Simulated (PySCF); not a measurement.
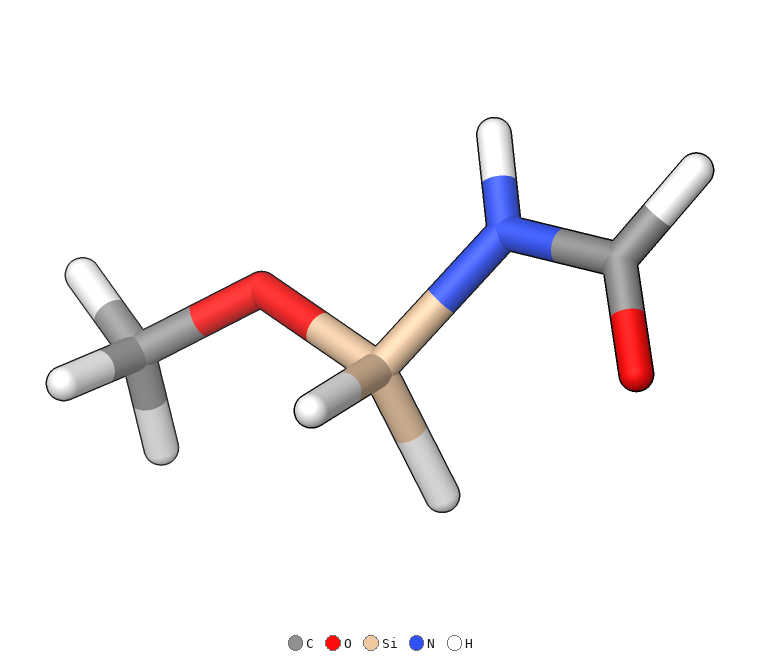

Computed geometry: PBE0-D3(BJ)/def2-SVP optimisation. No frequency run is at hand to confirm it as a minimum. Properties computed with CAM-B3LYP/pcSseg-1, gas phase (PySCF 2.14.0).

Computed properties:

The species is C₂H₇NO₂Si (`CO[SiH2]NC=O`).
- dipole moment: 3.35 D
- HOMO energy (Kohn–Sham orbital): −9.21 eV
- LUMO energy (Kohn–Sham orbital): 1.52 eV
- HOMO–LUMO gap: 10.73 eV

Cost: the CAM-B3LYP/pcSseg-1 NMR shielding run behind this (13 atoms in its input) took 15 s on one thread of Arm Neoverse V2, with a peak memory of 0.83 GiB. The host was shared, so the time is rough.
